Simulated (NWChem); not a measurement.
# NMR shielding calculation, with input and output: C2H2F4 (part 1 of 2)

C2H2F4, computed with BP86/SBKJC-VDZ, RKS, core potentials SBKJC-VDZ (NWChem 7.3.0).

The geometry comes from this level: PBE0-D4/def2-TZVP.

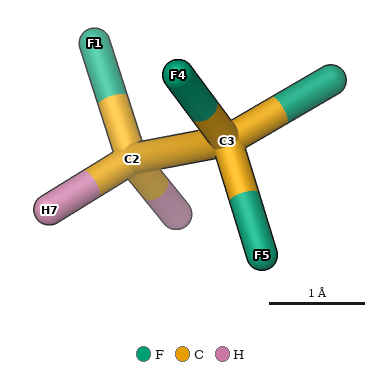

**Figure 1.** The structure as given in the input (stick view, seen at a tilt; atoms are numbered from 1 in the order of the input). Bond lengths as drawn: C–C 1.51 Å, C–F 1.33 to 1.36 Å and C–H 1.09 Å.

The input
```
start run
memory 2200 mb

geometry units angstroms noautosym nocenter noautoz
 F       -0.224600      -1.506500       0.915200
 C       -0.211200      -0.737800      -0.211700
 C        0.211200       0.674300       0.135500
 F        1.434400       0.711300       0.662400
 F        0.217100       1.411800      -0.982100
 F       -0.624600       1.243600       1.002900
 H        0.502000      -1.148600      -0.930100
 H       -1.212300      -0.705100      -0.647900
end

basis spherical bse
 * library SBKJC-VDZ
end

ecp bse
 F library SBKJC-VDZ
 C library SBKJC-VDZ
end

dft
 xc becke88 perdew86
 mult 1
 grid fine
 convergence energy 1e-08
 iterations 100
 mulliken
 noprint "final vectors analysis"
end

property
 shielding
end

task dft property
```

Hardware: 1 thread of Intel Xeon (Sapphire Rapids), 64 GiB of memory available, shared host.

Launched with:
```bash
nwchem run.nw > run.out
```

The program's output
```
Northwest Computational Chemistry Package (NWChem) 7.3.0
             --------------------------------------------------------

           Job information
           ---------------

    nwchem branch   = 7.3.0
    use scalapack   = T
    input           = run.nw
    prefix          = run.
    data base       = ./run.db
    status          = startup
    nproc           =        1

           Memory information
           ------------------

    heap     =     72089598 doubles =      550.0 Mbytes
    stack    =     72089595 doubles =      550.0 Mbytes
    global   =    144179200 doubles =     1100.0 Mbytes (distinct from heap & stack)
    total    =    288358393 doubles =     2200.0 Mbytes
    verify   = yes
    hardfail = no

           Directory information
           ---------------------

  0 permanent = .
  0 scratch   = .

                                NWChem Input Module
                                -------------------

 Scaling coordinates for geometry "geometry" by  1.889725989
 (inverse scale =  0.529177249)

                             Geometry "geometry" -> ""
                             -------------------------

 Output coordinates in angstroms (scale by  1.889725989 to convert to a.u.)

  No.       Tag          Charge          X              Y              Z
 ---- ---------------- ---------- -------------- -------------- --------------
    1 F                    9.0000    -0.22460000    -1.50650000     0.91520000
    2 C                    6.0000    -0.21120000    -0.73780000    -0.21170000
    3 C                    6.0000     0.21120000     0.67430000     0.13550000
    4 F                    9.0000     1.43440000     0.71130000     0.66240000
    5 F                    9.0000     0.21710000     1.41180000    -0.98210000
    6 F                    9.0000    -0.62460000     1.24360000     1.00290000
    7 H                    1.0000     0.50200000    -1.14860000    -0.93010000
    8 H                    1.0000    -1.21230000    -0.70510000    -0.64790000

      Atomic Mass
      -----------

      F                 18.998400
      C                 12.000000
      H                  1.007825

 Effective nuclear repulsion energy (a.u.)     273.0399807641

            Nuclear Dipole moment (a.u.)
            ----------------------------
        X                 Y               Z
 ---------------- ---------------- ----------------
    12.3028720761    27.4144438889    23.3388718494

            XYZ format geometry
            -------------------
     8
 geometry
 F                    -0.22460000    -1.50650000     0.91520000
 C                    -0.21120000    -0.73780000    -0.21170000
 C                     0.21120000     0.67430000     0.13550000
 F                     1.43440000     0.71130000     0.66240000
 F                     0.21710000     1.41180000    -0.98210000
 F                    -0.62460000     1.24360000     1.00290000
 H                     0.50200000    -1.14860000    -0.93010000
 H                    -1.21230000    -0.70510000    -0.64790000

 ==============================================================================
                                internuclear distances
 ------------------------------------------------------------------------------
       center one      |      center two      | atomic units |  angstroms
 ------------------------------------------------------------------------------
    2 C                |   1 F                |     2.57792  |     1.36418
    3 C                |   2 C                |     2.86154  |     1.51426
    4 F                |   3 C                |     2.51781  |     1.33237
    5 F                |   3 C                |     2.53038  |     1.33902
    6 F                |   3 C                |     2.51770  |     1.33231
    7 H                |   2 C                |     2.06449  |     1.09248
    8 H                |   2 C                |     2.06451  |     1.09249
 ------------------------------------------------------------------------------
                         number of included internuclear distances:          7
 ==============================================================================

 ==============================================================================
                                 internuclear angles
 ------------------------------------------------------------------------------
        center 1       |       center 2       |       center 3       |  degrees
 ------------------------------------------------------------------------------
    1 F                |   2 C                |   3 C                |   109.80
    1 F                |   2 C                |   7 H                |   109.74
    1 F                |   2 C                |   8 H                |   109.74
    3 C                |   2 C                |   7 H                |   108.62
    3 C                |   2 C                |   8 H                |   108.62
    7 H                |   2 C                |   8 H                |   110.30
    2 C                |   3 C                |   4 F                |   111.88
    2 C                |   3 C                |   5 F                |   108.87
    2 C                |   3 C                |   6 F                |   111.89
    4 F                |   3 C                |   5 F                |   108.10
    4 F                |   3 C                |   6 F                |   107.85
    5 F                |   3 C                |   6 F                |   108.11
 ------------------------------------------------------------------------------
                            number of included internuclear angles:         12
 ==============================================================================

 Summary of "ao basis" -> "" (spherical)
 ------------------------------------------------------------------------------
       Tag                 Description            Shells   Functions and Types
 ---------------- ------------------------------  ------  ---------------------
 *                         SBKJC-VDZ                  on all atoms

                 ECP       "ecp basis" -> "" (cartesian)
                -----
  [basis functions not shown]

                                 NWChem DFT Module
                                 -----------------

                      Basis "ao basis" -> "ao basis" (spherical)
                      -----
  [basis functions not shown]

 Summary of "ao basis" -> "ao basis" (spherical)
 ------------------------------------------------------------------------------
       Tag                 Description            Shells   Functions and Types
 ---------------- ------------------------------  ------  ---------------------
 F                         SBKJC-VDZ                 4        8   2s2p
 C                         SBKJC-VDZ                 4        8   2s2p
 H                         SBKJC-VDZ                 2        2   2s

 Summary of "ao basis" -> "ao basis" (spherical)
 ------------------------------------------------------------------------------
       Tag                 Description            Shells   Functions and Types
 ---------------- ------------------------------  ------  ---------------------
 F                         SBKJC-VDZ                 4        8   2s2p
 C                         SBKJC-VDZ                 4        8   2s2p
 H                         SBKJC-VDZ                 2        2   2s

  Caching 1-el integrals

            General Information
            -------------------
          SCF calculation type: DFT
          Wavefunction type:  closed shell.
          No. of atoms     :     8
          No. of electrons :    38
           Alpha electrons :    19
            Beta electrons :    19
          Charge           :     0
          Spin multiplicity:     1
          Use of symmetry is: off; symmetry adaption is: off
          Maximum number of iterations: 100
          AO basis - number of functions:    52
                     number of shells:    28
          Convergence on energy requested:  1.00D-08
          Convergence on density requested:  1.00D-05
          Convergence on gradient requested:  5.00D-04

              XC Information
              --------------
                    Becke 1988 Exchange Functional  1.000
                Perdew 1981 Correlation Functional  1.000 local
                Perdew 1986 Correlation Functional  1.000 non-local

             Grid Information
             ----------------
          Grid used for XC integration:  fine
          Radial quadrature: Mura-Knowles
          Angular quadrature: Lebedev.
          Tag              B.-S. Rad. Rad. Pts. Rad. Cut. Ang. Pts.
          ---              ---------- --------- --------- ---------
          F                   0.50       70           9.0       590
          C                   0.70       70           7.0       590
          H                   0.35       60           8.0       590
          Grid pruning is: on
          Number of quadrature shells:   540
          Spatial weights used:  Erf1

          Convergence Information
          -----------------------
          Convergence aids based upon iterative change in
          total energy or number of iterations.
          Levelshifting, if invoked, occurs when the
          HOMO/LUMO gap drops below (HL_TOL):  1.00D-02
          DIIS, if invoked, will attempt to extrapolate
          using up to (NFOCK): 10 stored Fock matrices.

                    Damping( 0%)  Levelshifting(0.5)       DIIS
                  --------------- ------------------- ---------------
          dE  on:    start            ASAP                start
          dE off:    2 iters        100 iters           100 iters

      Screening Tolerance Information
      -------------------------------
          Density screening/tol_rho:  1.00D-11
          AO Gaussian exp screening on grid/accAOfunc:  18
          CD Gaussian exp screening on grid/accCDfunc:  20
          XC Gaussian exp screening on grid/accXCfunc:  20
          Schwarz screening/accCoul:  1.00D-09

      Superposition of Atomic Density Guess
      -------------------------------------

 Sum of atomic energies:        -113.87277325

      Non-variational initial energy
      ------------------------------

 Total energy =    -107.762707
 1-e energy   =    -487.752584
 2-e energy   =     225.155141
 HOMO         =      -0.388553
 LUMO         =       0.131164

   Time after variat. SCF:      0.1
```

The NWChem run behind this (8 atoms in its input) needed 14 s of wall time on one thread of Intel Xeon Platinum 8488C (Sapphire Rapids). The machine was shared with other jobs.
